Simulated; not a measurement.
# Layer-resolved density of states of MoSi₂P₄ bilayer

The density of states of MoSi₂P₄ bilayer, projected onto the atoms of each layer (PBEsol-D3(BJ), 18 × 18 k-points in the plane). Symbols along the top name the layers, the dashed line is the valence edge. The brightest or darkest 1 % of values share one colour.

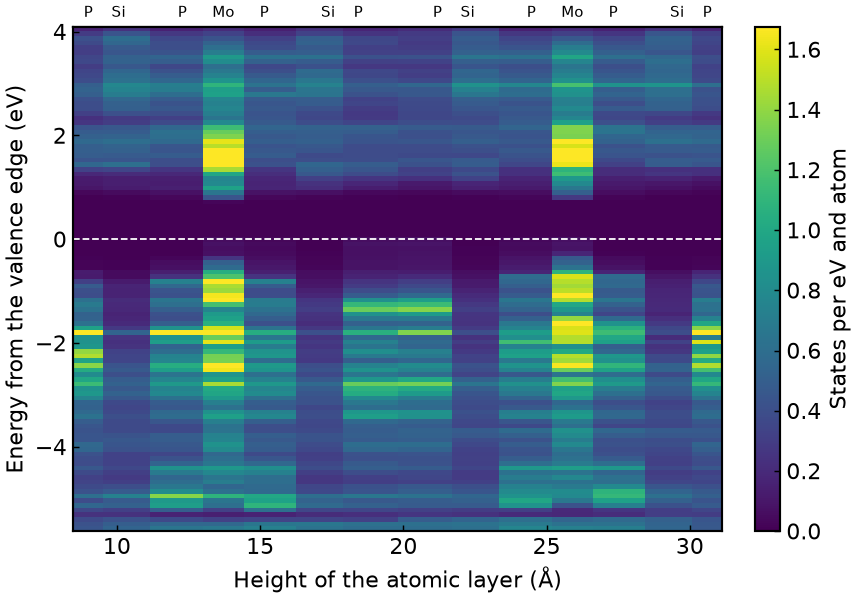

On this mesh of k-points the gap is 0.71 eV, and no layer has states in it. In the top 1 eV of the valence band the Mo layer at 25.9 Å has the most states per atom (0.76 per eV), in the lowest 1 eV of the conduction band the Mo layer at 13.7 Å (1.34). Only some of the empty bands were computed, so the map stops below the last of them and may lack states near its top. Whether such a sheet can be made isn't tested here.

Measured cost: 40 s on 8 threads of AMD EPYC 7B13 (Zen 3), shared host (SCF, bands and DOS, PBEsol-D3(BJ), Si2MoP4, 14 atoms, k-mesh 18×18×1, cutoff 420 eV).
